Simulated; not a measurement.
# Al2Si3N: from a guess to a relaxed structure, part 2 of 4

Where does this trial cell of Al2Si3N go when cell and atoms are let free?

DFT PBE, scalar-relativistic, plane waves, PAW. The steps go on from the part before.

### Step 4. A loose first relaxation

The input, input.yaml:

```yaml
crystal:
  lattice:
    - [5.32352237, 0.0, 0.0]
    - [-2.66176118, 4.61030561, 0.0]
    - [0.0, 0.0, 4.02234765]
  atoms:
    - { symbol: Al, position: [0.33333333, 0.66666667, 0.16452315] }
    - { symbol: Al, position: [0.66666667, 0.33333333, 0.83547685] }
    - { symbol: Si, position: [0.5, 0.0, 0.5] }
    - { symbol: Si, position: [0.0, 0.5, 0.5] }
    - { symbol: Si, position: [0.5, 0.5, 0.5] }
    - { symbol: "N", position: [0.0, 0.0, 0.0], spin: 1.0 }
basis:
  ecutwfc: 420
kpoints:
  mp_grid: { grid: [6, 6, 4] }
hamiltonian:
  xc: pbe
scf:
  occupations: { method: gaussian, width: 0.1 }
  lower_state_search: "off"
output:
  forces: true
  stress: true
  eigenvalues: true
  populations: true
magnetization:
  spin_polarized: true
relax:
  adjacent_minimum: "off"
  f_tol: 0.04
  max_steps: 70
  cell: { stress_tol: 0.4 }
```

On the command line:

```
dft run input.yaml --threads 1 --pin off --max-ram 2560MiB --backend cpu --events-out ev --progress --plain --runs-dir out
```

Standard output:

```text
Warning: RAYON_NUM_THREADS=1 ignored (pool sized by the plan → 1); use --threads N
Engine: dft, aarch64-unknown-linux-gnu
Pseudopotentials: kind: paw
Pseudopotential: Al, paw, valence charge 3, recommended cutoff 420 eV (normal), Al.paw
Pseudopotential: Si, paw, valence charge 4, recommended cutoff 420 eV (normal), Si.paw
Pseudopotential: N, paw, valence charge 5, recommended cutoff 420 eV (normal), N.paw
Functional definition: PBE
  parameter kappa = 0.804
  parameter beta = 0.06672455060314922
  exchange = pbe_x(kappa = kappa, mu = beta*pi^2/3)
  correlation = pbe_c(beta = beta)
Crystal: 6 atoms, lattice volume = 98.721 Å³
Basis set: ecut = 420 eV, 1903 PW (Γ), exchange–correlation on 72×72×54 points (8 copies of the dense FFT grid, shifted against one another)
Bands: 18, of which v1, the nominal top of the filled ones, is band 12 counted from 1 (11 counted from 0)
Symmetry: 12 space group operations
Space group: P-3m1 (ITA 164), of the structure as read, at distance tolerance 4.6e-5 Å
Magnetic group: BNS 164.85 (UNI 1315), of the structure as read, at distance tolerance 4.6e-5 Å
k-points: 24 of 144
Non-local potential: Al, projectors of the file, l = 0: 2, l = 1: 2, l = 2: 1
Non-local potential: Si, projectors of the file, l = 0: 2, l = 1: 2, l = 2: 2
Non-local potential: N, projectors of the file, l = 0: 2, l = 1: 2, l = 2: 1
PAW form: soft (Blöchl's): semilocal exchange-correlation on the pseudo side does not see the compensation charge
PAW one-centre angular grid: Al, 110 points (default); XC on 64 Gauss nodes
PAW one-centre angular grid: Si, 110 points (default); XC on 64 Gauss nodes
PAW one-centre angular grid: N, 110 points (default); XC on 64 Gauss nodes
Starting moments: Σ|m| = 1 μB on 1 of 6 sites
Initial wavefunctions: pseudopotential atomic-orbital guess
Functional: x = pbe(κ = 0.804, μ = 0.2195149727645171), c = pbe(β = 0.06672455060314922)
SCF iter   1: F=—  HF=-3358.741444 eV  |F-HF|=—  |Δ(HF+E_count)|=         —  Δρ=8.35e-2 (↑8.35e-2 ↓6.18e-2)  dr2=4.68e1  dr2_m=1.37e-1  M=0.764 μB ∫|m|=0.777 μB  β_m=0.30  ethr=3.10e-3  ⟨swp⟩=7.5  Hψ=6080  notcnv=0
preconditioner: auto → Kerker (q_TF=auto, 2.140 Å⁻¹)  [metal: Δε(μ)=0.026 eV  Ē_g=8.082 eV  σ=0.100 eV  W_gap=0.15  n_scr=20 (ndim 8)  ℏωp=17.9 eV  f_vac=0.000  D(μ)=4.08/eV (n_scr^D=32)]
spin=Collinear: Kerker preconditioning applied to the charge; magnetization (m = ρ↑ − ρ↓) channel mixes plain (no charge-response kernel on spin).
SCF iter   2: F=—  HF=-3354.478165 eV  |F-HF|=—  |Δ(HF+E_count)|=    4.26e0  Δρ=4.59e-2 (↑4.59e-2 ↓2.54e-2)  dr2=5.87e0  dr2_m=1.57e-1  M=1.312 μB ∫|m|=1.352 μB  β_m=1.00  ethr=3.10e-3  ⟨swp⟩=3.5  Hψ=2385  notcnv=0  defer=62
SCF iter   3: F=—  HF=-3353.814868 eV  |F-HF|=—  |Δ(HF+E_count)|=   6.63e-1  Δρ=2.31e-2 (↑2.29e-2 ↓2.31e-2)  dr2=2.11e0  dr2_m=2.05e-1  M=1.682 μB ∫|m|=1.806 μB  β_m=1.00  ethr=3.10e-3  ⟨swp⟩=2.4  Hψ=1915  notcnv=0  defer=56
SCF iter   4: F=—  HF=-3353.266582 eV  |F-HF|=—  |Δ(HF+E_count)|=   5.48e-1  Δρ=9.21e-3 (↑6.41e-3 ↓9.21e-3)  dr2=1.27e-1  dr2_m=4.35e-2  M=2.030 μB ∫|m|=2.102 μB  β_m=1.00  ethr=3.10e-3  ⟨swp⟩=2.7  Hψ=1695  notcnv=0  defer=58
SCF iter   5: F=—  HF=-3353.307232 eV  |F-HF|=—  |Δ(HF+E_count)|=   4.06e-2  Δρ=5.62e-3 (↑3.85e-3 ↓5.62e-3)  dr2=1.21e-1  dr2_m=9.87e-3  M=2.140 μB ∫|m|=2.220 μB  β_m=0.30  ethr=5.52e-4  ⟨swp⟩=1.5  Hψ=1180  notcnv=0  defer=52
Mixer restart at iter 5: flushing history
spin-set hold released at iteration 5 (site moments contracting): the magnetisation degrees of freedom join the quasi-Newton model from the next iteration; the mixer history was flushed
SCF iter   6: F=—  HF=-3353.330642 eV  |F-HF|=—  |Δ(HF+E_count)|=   2.34e-2  Δρ=4.05e-3 (↑4.05e-3 ↓3.44e-3)  dr2=5.84e-2  dr2_m=6.44e-3  M=2.144 μB ∫|m|=2.226 μB  β_m=0.65  ethr=5.28e-4  ⟨swp⟩=1.0  Hψ=810  notcnv=0  defer=52
SCF iter   7: F=—  HF=-3353.364593 eV  |F-HF|=—  |Δ(HF+E_count)|=   3.40e-2  Δρ=4.00e-3 (↑1.68e-3 ↓4.00e-3)  dr2=7.37e-2  dr2_m=1.72e-3  M=2.187 μB ∫|m|=2.285 μB  β_m=0.57  ethr=2.54e-4  ⟨swp⟩=2.1  Hψ=1208  notcnv=0  defer=52
SCF iter   8: F=—  HF=-3353.356447 eV  |F-HF|=—  |Δ(HF+E_count)|=   8.15e-3  Δρ=7.63e-4 (↑5.87e-4 ↓7.63e-4)  dr2=4.96e-3  dr2_m=9.32e-5  M=2.183 μB ∫|m|=2.283 μB  β_m=0.78  ethr=2.54e-4  ⟨swp⟩=1.5  Hψ=920  notcnv=0  defer=52
SCF iter   9: F=—  HF=-3353.357128 eV  |F-HF|=—  |Δ(HF+E_count)|=   6.80e-4  Δρ=5.65e-4 (↑1.43e-4 ↓5.65e-4)  dr2=5.20e-4  dr2_m=9.05e-5  M=2.174 μB ∫|m|=2.275 μB  β_m=0.89  ethr=2.16e-5  ⟨swp⟩=2.4  Hψ=1472  notcnv=0  defer=51
SCF iter  10: F=—  HF=-3353.357204 eV  |F-HF|=—  |Δ(HF+E_count)|=   7.66e-5  Δρ=1.59e-4 (↑6.67e-5 ↓1.59e-4)  dr2=5.00e-5  dr2_m=7.70e-6  M=2.173 μB ∫|m|=2.274 μB  β_m=0.95  ethr=2.26e-6  ⟨swp⟩=1.7  Hψ=1074  notcnv=0  defer=51
SCF iter  11: F=—  HF=-3353.357231 eV  |F-HF|=—  |Δ(HF+E_count)|=   2.67e-5  Δρ=1.63e-5 (↑1.57e-5 ↓1.63e-5)  dr2=1.93e-6  dr2_m=1.99e-8  M=2.172 μB ∫|m|=2.272 μB  β_m=0.97  ethr=2.17e-7  ⟨swp⟩=2.2  Hψ=1338  notcnv=0  defer=53
iter 12 did not close the SCF: its close was put off for a magnetic moment that had not settled (scf_convergence_deferred on its scf_iter line)
SCF iter  12: F=-3353.357232 eV  HF=-3353.357232 eV  |F-HF|=1.63e-8  |Δ(HF+E_count)|=   1.22e-6  Δρ=4.29e-6 (↑4.29e-6 ↓3.73e-6)  dr2=5.18e-8  dr2_m=8.49e-9  M=2.172 μB ∫|m|=2.272 μB  β_m=0.99  ethr=4.35e-10  ⟨swp⟩=9.2  Hψ=5247  notcnv=0
iter 13 did not close the SCF: its close was put off until two iterations running show no level that it waits for move by more than its bar (scf_convergence_deferred on its scf_iter line)
SCF iter  13: F=-3353.357232 eV  HF=-3353.357232 eV  |F-HF|=7.50e-10  |Δ(HF+E_count)|=   2.73e-8  Δρ=6.90e-7 (↑5.66e-7 ↓6.90e-7)  dr2=1.23e-9  dr2_m=1.08e-10  M=2.172 μB ∫|m|=2.272 μB  β_m=0.99  ethr=2.25e-10  ⟨swp⟩=2.0  Hψ=2745  notcnv=0
SCF iter  14: F=-3353.357232 eV  HF=-3353.357232 eV  |F-HF|=7.73e-12  |Δ(HF+E_count)|=  9.99e-10  Δρ=1.46e-7 (↑1.46e-7 ↓1.28e-7)  dr2=8.79e-11  dr2_m=3.07e-12  M=2.172 μB ∫|m|=2.272 μB  ethr=5.33e-12  ⟨swp⟩=1.0  Hψ=2412  notcnv=0
SCF 1 converged in 14 iterations: F = -3353.357232 eV  dr2 = 8.79e-11
relax step   1: F+E_penalty+E_count = -3353.35723210 eV  Δ(F+E_penalty+E_count) = +0.000e0 eV  max|allowed force component| = 1.192e1 eV/Å  Δτ_max = 0.0000 Å  P = +31.075 GPa  Ω = 98.721 Å³  (14 SCF iters, dr2 threshold 1.00e-7 eV, accepted)
[... from here on, the SCF cycles and remarks between the steps are left out ...]
relax step   2: F+E_penalty+E_count = -3357.41198824 eV  Δ(F+E_penalty+E_count) = -4.055e0 eV  max|allowed force component| = 6.406e0 eV/Å  Δτ_max = 0.1950 Å  P = +11.789 GPa  Ω = 102.182 Å³  energy of the carried Pulay correction = -2.784e-3 eV  (10 SCF iters, dr2 threshold 6.00e-7 eV, accepted)
relax step   3: F+E_penalty+E_count = -3359.43637458 eV  Δ(F+E_penalty+E_count) = -2.024e0 eV  max|allowed force component| = 3.129e0 eV/Å  Δτ_max = 0.1947 Å  P = +2.724 GPa  Ω = 101.295 Å³  energy of the carried Pulay correction = -2.080e-3 eV  (7 SCF iters, dr2 threshold 6.00e-7 eV, accepted)
relax step   4: F+E_penalty+E_count = -3360.43042722 eV  Δ(F+E_penalty+E_count) = -9.941e-1 eV  max|allowed force component| = 8.539e-1 eV/Å  Δτ_max = 0.1977 Å  P = +0.719 GPa  Ω = 96.249 Å³  energy of the carried Pulay correction = +2.049e-3 eV  (7 SCF iters, dr2 threshold 6.00e-7 eV, accepted)
relax step   5: F+E_penalty+E_count = -3360.60927958 eV  Δ(F+E_penalty+E_count) = -1.789e-1 eV  max|allowed force component| = 1.424e-1 eV/Å  Δτ_max = 0.0869 Å  P = +1.980 GPa  Ω = 92.609 Å³  energy of the carried Pulay correction = +5.162e-3 eV  (8 SCF iters, dr2 threshold 6.00e-7 eV, accepted)
relax step   6: F+E_penalty+E_count = -3360.71368970 eV  Δ(F+E_penalty+E_count) = -1.044e-1 eV  max|allowed force component| = 1.537e-1 eV/Å  Δτ_max = 0.0021 Å  P = +1.762 GPa  Ω = 92.207 Å³  energy of the carried Pulay correction = +5.513e-3 eV  (8 SCF iters, dr2 threshold 6.00e-7 eV, accepted)
relax step   7: F+E_penalty+E_count = -3360.85896601 eV  Δ(F+E_penalty+E_count) = -1.453e-1 eV  max|allowed force component| = 2.640e-2 eV/Å  Δτ_max = 0.0115 Å  P = +1.145 GPa  Ω = 92.421 Å³  energy of the carried Pulay correction = +5.326e-3 eV  (9 SCF iters, dr2 threshold 6.00e-7 eV, accepted)
relax step   8: F+E_penalty+E_count = -3360.86002573 eV  Δ(F+E_penalty+E_count) = -1.060e-3 eV  max|allowed force component| = 1.152e-2 eV/Å  Δτ_max = 0.0016 Å  P = -1.247 GPa  Ω = 94.975 Å³  energy of the carried Pulay correction = +3.125e-3 eV  (7 SCF iters, dr2 threshold 6.00e-7 eV, accepted)
relax step   9: F+E_penalty+E_count = -3360.86874948 eV  Δ(F+E_penalty+E_count) = -8.724e-3 eV  max|allowed force component| = 2.543e-3 eV/Å  Δτ_max = 0.0012 Å  P = +0.086 GPa  Ω = 93.594 Å³  energy of the carried Pulay correction = +4.308e-3 eV  (7 SCF iters, dr2 threshold 6.00e-7 eV, accepted)
relax step  10: F+E_penalty+E_count = -3360.90294452 eV  Δ(F+E_penalty+E_count) = -3.420e-2 eV  max|allowed force component| = 2.530e-3 eV/Å  Δτ_max = 0.0000 Å  P = +0.384 GPa  Ω = 93.594 Å³  stress off target by 9.03e-1 GPa  SCF on the basis re-selected at this cell (its energy is not comparable with the rows above)  (6 SCF iters)
relax step  11: F+E_penalty+E_count = -3360.90436014 eV  Δ(F+E_penalty+E_count) = -1.416e-3 eV  max|allowed force component| = 7.833e-4 eV/Å  Δτ_max = 0.0002 Å  P = +0.004 GPa  Ω = 94.061 Å³  energy of the carried Pulay correction = -3.922e-4 eV  (6 SCF iters, dr2 threshold 6.00e-7 eV, accepted)
relax step  12: F+E_penalty+E_count = -3360.90477197 eV  Δ(F+E_penalty+E_count) = -4.118e-4 eV  max|allowed force component| = 7.830e-4 eV/Å  Δτ_max = 0.0000 Å  P = +0.012 GPa  Ω = 94.061 Å³  stress off target by 1.59e-1 GPa  SCF on the basis re-selected at this cell (its energy is not comparable with the rows above)  (4 SCF iters)
basis re-selected at this cell: Δ(F+E_penalty+E_count) = -4.118e-4 eV, ΔP = +0.007 GPa vs the last step (what re-selecting the basis moved, of the pressure what is left beyond the Pulay correction that the steps carried, after the strain that the cell walked since its last selection, with what the two solves' SCF thresholds leave and, on support functions, any second-order correction that the steps lacked; it is no measure of the basis error at this ecutwfc). This SCF's stress stands 1.59e-1 GPa from its target on what of the cell is left free (relax.cell.stress_tol is 4.00e-1 GPa) and its largest allowed force component is 7.83e-4 eV/Å (relax.f_tol is 4.00e-2 eV/Å): within both
SCF converged after 4 iterations
Magnetization: 1.1707 μB (12.0853 up, 10.9147 down)
Absolute magnetization: 1.2041 μB (∫|ρ↑−ρ↓|, with the PAW one-centre terms)
Spin contamination: 0.0866 ħ² per cell (⟨S²⟩ above its minimum at these occupations)
Per-site moments (μB) at R_I (Å): [(0.005339110319915515, 1.135206338703162), (0.005339110319915436, 1.1352063387031621), (0.02152393641215859, 0.9831175266912662), (0.021523936412158627, 0.9831175266912661), (0.021523936412158606, 0.9831175266912661), (0.9728003985444313, 1.135206338703162)]
Free energy (F): -3360.904772 eV
Harris-Foulkes:  -3360.904772 eV  (|F-HF|=1.20e-9)
Internal energy: -3360.889505 eV  (E = F + TS)
E sigma→0 (E₀):  -3360.897139 eV
Entropy (-TS):   -0.015267 eV (-2.544 meV/atom)
Fermi energy:    7.377295 eV
--- Per-component energies (eV) ---
  E_band       = 49.728778
  E_kinetic    = 289.430205
  E_local      = -247.610419  (includes V_loc(G=0)·N_el)
  E_nonlocal   = 145.101914
  E_hartree    = 83.277287
  E_xc         = -303.903509
  E_vxc        = -272.773445  (∫ρ·V_xc dr)
  E_paw        = -2597.516569  (= ΣΔE_a)
  E_vpaw       = -30.974436  (= ΣTr[D̂ρ^β])
  E_aug_tail   = 0.000097  (compensation charges beyond the density's cutoff)
  E_ewald      = -729.668510
  E_smearing   = -0.015267  (= −TS)
  E_closure    = -0.000000  (closes the sum)
  Σ components = -3360.904772   (vs F -3360.904772, Δ=0.00e0)
--- Forces (eV/Å), atoms counted from 1 ---
  atom   1  Al    -0.00000000     0.00000000     0.00078302
  atom   2  Al     0.00000000    -0.00000000    -0.00078302
  atom   3  Si     0.00000000     0.00000000     0.00000000
  atom   4  Si    -0.00000000     0.00000000     0.00000000
  atom   5  Si    -0.00000000    -0.00000000     0.00000000
  atom   6  N     -0.00000000    -0.00000000     0.00000000
  max |Σ_I F_I| component: 6.48e-17 eV/Å
--- Stress (GPa, compression-positive) ---
       -0.061798       0.000000       0.000000
        0.000000      -0.061798       0.000000
        0.000000       0.000000       0.159135
  P = ⅓ Tr σ = 0.0118 GPa (0.118 kbar)
--- Band table (eV; the first three rows and the last of 48) ---
  k-point 0 ↑: bands = ["-6.5338", "-4.4136", "0.6229", "1.6474", "2.7362", "2.7362", "3.3484", "3.7124", "3.7124", "6.1338", "6.4912", "6.4912", "8.4718", "8.8149", "8.8149", "9.4982", "9.4982", "10.3571"]
  k-point 1 ↑: bands = ["-6.3461", "-4.5940", "0.4691", "0.7412", "3.0111", "3.0111", "3.9974", "3.9974", "5.0002", "5.9191", "5.9191", "6.4950", "6.7336", "6.7336", "7.0571", "11.0044", "12.2944", "12.2944"]
  k-point 2 ↑: bands = ["-6.0916", "-4.8506", "-0.1241", "0.8727", "3.4241", "3.4241", "4.6325", "4.6325", "5.0319", "5.0319", "5.2644", "5.6094", "5.6094", "6.2699", "9.5860", "9.7589", "11.8677", "13.0716"]
  k-point 23 ↓: bands = ["-4.4003", "-2.8667", "-2.8667", "0.4785", "0.4785", "0.8704", "5.4490", "6.1917", "6.1917", "6.9231", "6.9231", "7.8057", "9.9594", "11.4106", "11.4106", "11.6841", "11.6841", "12.1587"]
--- Relaxed structure (10 steps of the walk, 10 accepted, 2 SCFs on fresh bases) ---
  F+E_penalty+E_count = -3360.90477197 eV   max|allowed force component| = 7.830e-4 eV/Å   (the final SCF, on the basis selected at the relaxed cell)
  cell:  # Å, volume = 94.0607 Å³
    - [4.766630432442503, -2.584769171325349e-9, 1.6514279179523946e-17]
    - [-2.3833152139827756, 4.128023046239596, -8.257139582006641e-18]
    - [1.2477860978623508e-17, 1.7460073020446302e-34, 4.780295865103205]
  atoms:
    - { symbol: Al, position: [0.3333333333333333, 0.6666666666666666, -2.8000111633145988e-5] }
    - { symbol: Al, position: [0.6666666666666666, 0.33333333333333326, 1.000028000111633] }
    - { symbol: Si, position: [0.49999999999999994, 5.0879232860595477e-26, 0.49999999999999994] }
    - { symbol: Si, position: [2.6446699129463385e-17, 0.49999999999999994, 0.49999999999999994] }
    - { symbol: Si, position: [0.49999999999999994, 0.5, 0.49999999999999994] }
    - { symbol: N, position: [2.5574573026476534e-34, 8.18808287704962e-35, -1.2219356147897737e-18] }
--- Löwdin populations: 6 sites ---
  site symbol       q [e]    m [muB]
     0     Al      2.7121    -0.0122
     1     Al      2.7121    -0.0122
     2     Si      3.9012     0.0300
     3     Si      3.9012     0.0300
     4     Si      3.9012     0.0300
     5      N      5.4822     1.1012
  spilling = 0.016951 (of n_electrons = 23.000000)
```

Run time: 84 s. Hardware: 1 thread of Arm Neoverse V1, shared host; peak memory 0.39 GiB.

Step by step:

| step | E - E(step 1) (eV/cell) | largest force component (eV/Å) | pressure (GPa) | volume (Å³) |
| --- | --- | --- | --- | --- |
| 1 | 0.0000 | 11.9217 | 31.08 | 98.72 |
| 2 | -4.0548 | 6.4061 | 11.79 | 102.18 |
| 3 | -6.0791 | 3.1286 | 2.72 | 101.30 |
| 4 | -7.0732 | 0.8539 | 0.72 | 96.25 |
| 5 | -7.2520 | 0.1424 | 1.98 | 92.61 |
| 6 | -7.3565 | 0.1537 | 1.76 | 92.21 |
| 7 | -7.5017 | 0.0264 | 1.14 | 92.42 |
| 8 | -7.5028 | 0.0115 | -1.25 | 94.98 |
| 9 | -7.5115 | 0.0025 | 0.09 | 93.59 |
| 10 | -7.5457 | 0.0025 | 0.38 | 93.59 |
| 11 | -7.5471 | 0.0008 | 0.00 | 94.06 |
| 12 | -7.5475 | 0.0008 | 0.01 | 94.06 |

Step 1 is the start. Steps 10, 12 each repeat the geometry before them on a plane-wave basis chosen anew, so the energy can jump there without any move.

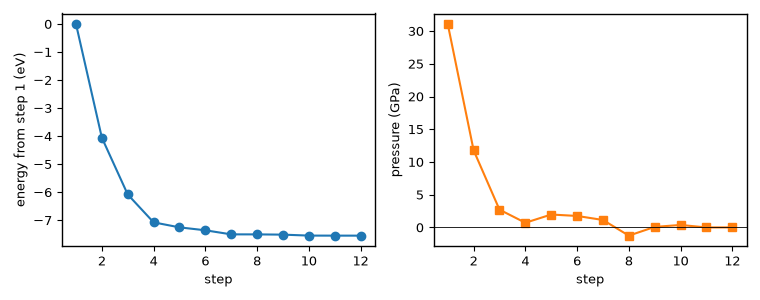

Energy and pressure along the relaxation.

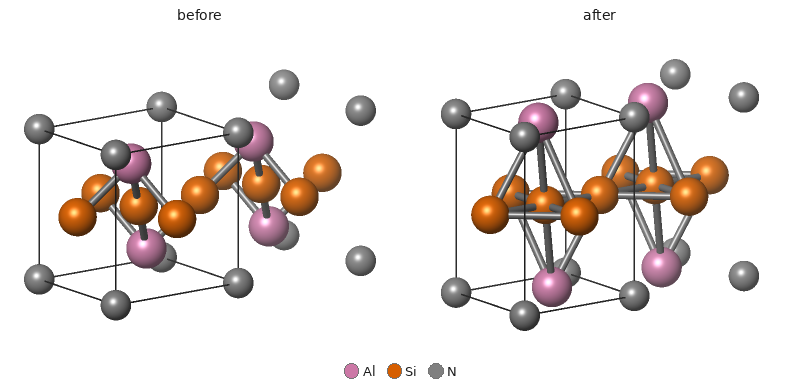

Before and after, at one scale.

|  | before | after | change |
| --- | --- | --- | --- |
| a (Å) | 5.324 | 4.767 | -10.5 % |
| b (Å) | 5.324 | 4.767 | -10.5 % |
| c (Å) | 4.022 | 4.780 | +18.8 % |
| volume (Å³/atom) | 16.45 | 15.68 | -4.7 % |
| shortest distance (Å) | 2.045 | 2.383 | +16.5 % |
| space group (0.01 Å) | P-3m1 | P6/mmm | changed |

By site:

```
atom  moment in the atom's sphere (μB)  Löwdin electrons
 Al1                              0.01              2.71
 Al2                              0.01              2.71
 Si3                              0.02              3.90
 Si4                              0.02              3.90
 Si5                              0.02              3.90
  N6                              0.97              5.48
```

The Löwdin counts miss 0.39 of the 23 electrons, which the atomic orbitals do not span, so they are no charges.

(Part 2 of 4 ends here.)
